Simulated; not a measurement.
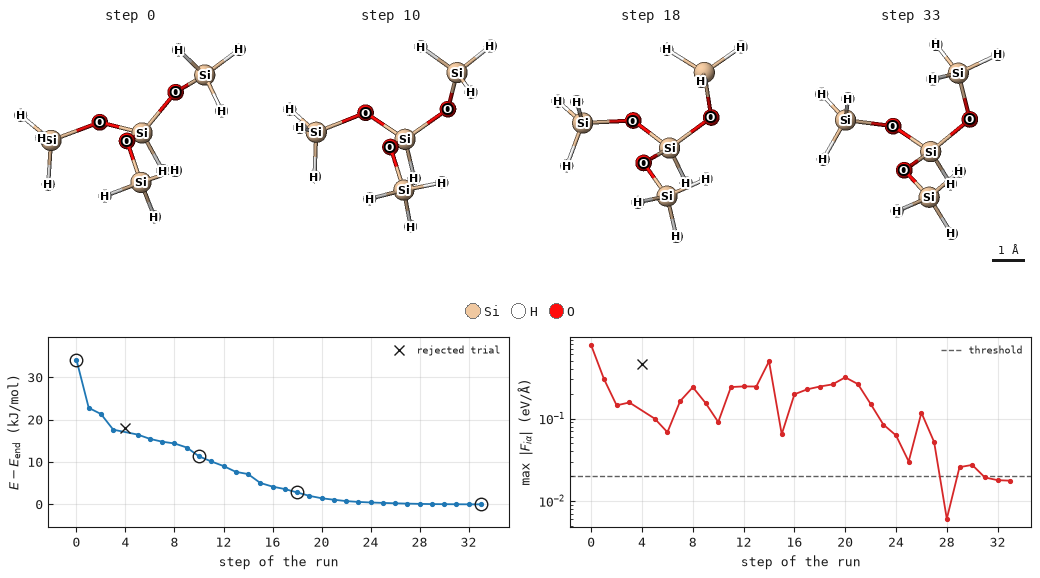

Frames of a relaxation of Si4H10O3, marked on the history of the run. A ball-and-stick model, seen from a free direction.

The run prepares the start of a later molecular dynamics calculation, from a guessed geometry.

Computed with RKS B3LYP-D4/STO-3G. Set-up: no spin polarisation; force threshold 0.02 eV/Å; at most 40 steps.

What happens along the run?

Answer. The largest move after the best rigid fit is that of an H atom, 2.43 Å. By element the largest moves are H 2.43 Å, O 1.05 Å, Si 0.89 Å. Some distances before and after: O–Si 1.680 → 1.699 Å, H–Si 1.460 → 1.451 Å. Bond angles that change, for instance: Si–O–Si 125.0° → 117.9°, O–Si–O 109.5° → 102.7°, Si–O–Si 125.0° → 119.5°. Among other motions, groups turn about O–Si by about 90°, O–Si by about 55°, O–Si by about 40°. After 32 accepted moves (33 points after the start) the energy has fallen by 34.1 kJ/mol. Largest force component: 0.77 eV/Å at the start, 0.018 eV/Å at the end. The line search rejected the trial step at point 4 of the run, counted from 0. Cost: 2.8 min on 1 thread of Arm Neoverse V2, on a shared host, peak memory 0.18 GiB. From step 0 to 10: an H atom moves most (0.88 Å), energy −22.8 kJ/mol. From step 10 to 18: H atoms move most (1.01 Å), energy −8.52 kJ/mol. From step 18 to 33: an H atom moves most (0.92 Å), energy −2.82 kJ/mol.

Limits of the set-up: STO-3G is a minimal basis, so the numbers are rough.
